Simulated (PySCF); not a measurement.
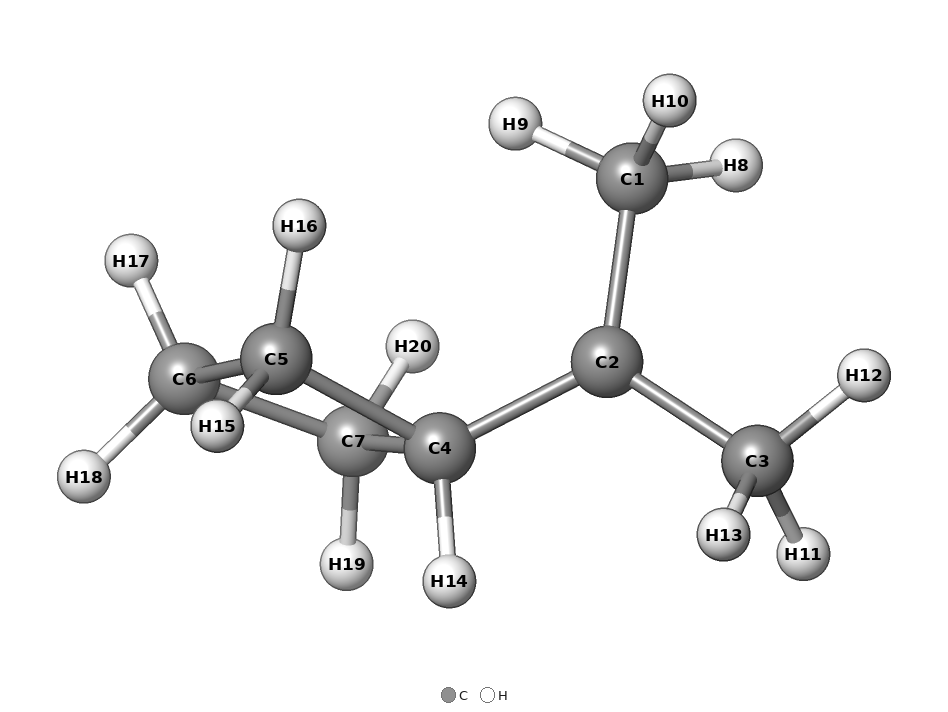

Charge 0, doublet. The computed structure is the end point of a GFN2-xTB optimisation. No frequency run is at hand to confirm it as a minimum. Method: UKS B3LYP, pcH-1 on C H, non-relativistic (PySCF 2.14.0).

Give the isotropic hyperfine couplings (Fermi-contact term alone) of C1, C2, C3, C4, C5, C6, C7, H8, H9, H10, H11, H12, H13, H14, H15, H16, H17, H18, H19, H20.

| atom | isotope | a_iso (MHz) |
| --- | --- | --- |
| C1 | 13C | −33.9 |
| C2 | 13C | 91.4 |
| C3 | 13C | −33.7 |
| C4 | 13C | −36.5 |
| C5 | 13C | 72.6 |
| C6 | 13C | −3.5 |
| C7 | 13C | 74.9 |
| H8 | 1H | 97.3 |
| H9 | 1H | 3.0 |
| H10 | 1H | 103.8 |
| H11 | 1H | 121.9 |
| H12 | 1H | 8.5 |
| H13 | 1H | 73.1 |
| H14 | 1H | 3.5 |
| H15 | 1H | −0.4 |
| H16 | 1H | −4.3 |
| H17 | 1H | −0.5 |
| H18 | 1H | 0.0 |
| H19 | 1H | 0.3 |
| H20 | 1H | −4.4 |

The PySCF run behind this (20 atoms in its input) needed 80 s (wall time) on one thread of Arm Neoverse V2, with a peak memory of 1 GiB. The host was shared, so the time is rough.
